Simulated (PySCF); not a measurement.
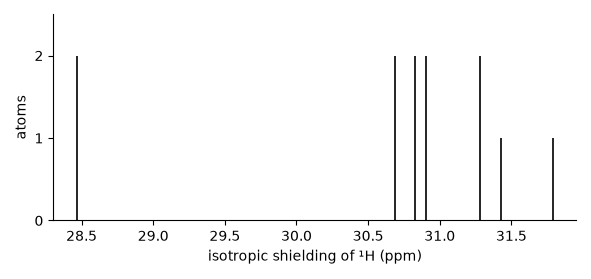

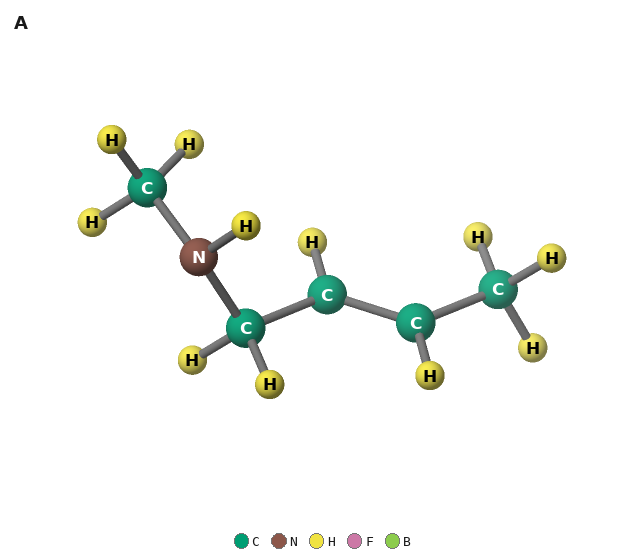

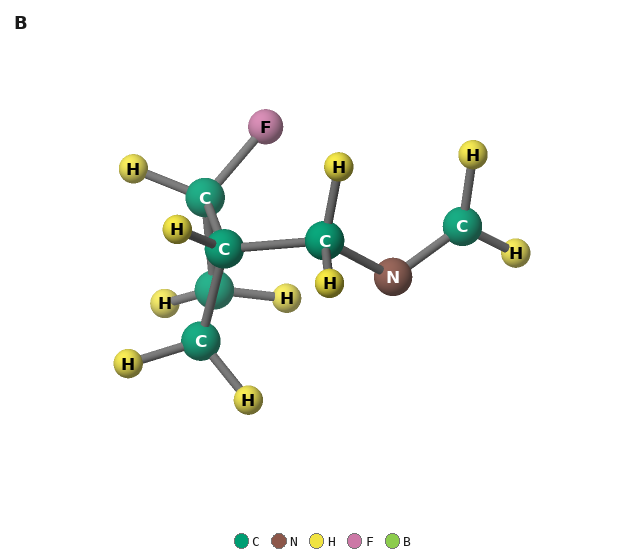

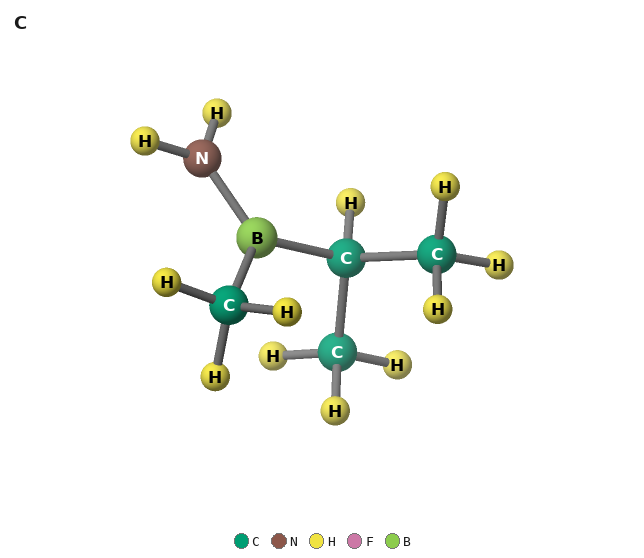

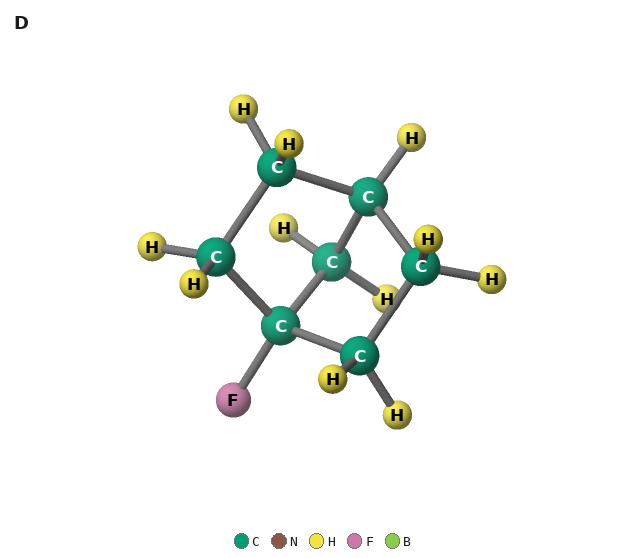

The sticks are computed shieldings of one of the molecules, for one fixed geometry (PBE0-D3(BJ)/def2-SVP) with near-equal lines merged to their mean. Low shielding means a high chemical shift. Method: GIAO HF/pcSseg-1 NMR shielding, non-relativistic, gas phase (PySCF 2.14.0).

### Match the spectrum to a structure.

C, `CB(N)C(C)C`. Its 12 H atoms give lines at 28.47 (2 atoms), 30.69 (2 atoms), 30.83 (2 atoms), 30.90 (2 atoms), 31.28 (2 atoms), 31.43, 31.79 ppm.

Cost: 4 timed runs behind this (HF/pcSseg-1 NMR shielding; inputs of 17 to 19 atoms) took 5.9 to 14 s of wall time each, on one thread (processor not recorded).
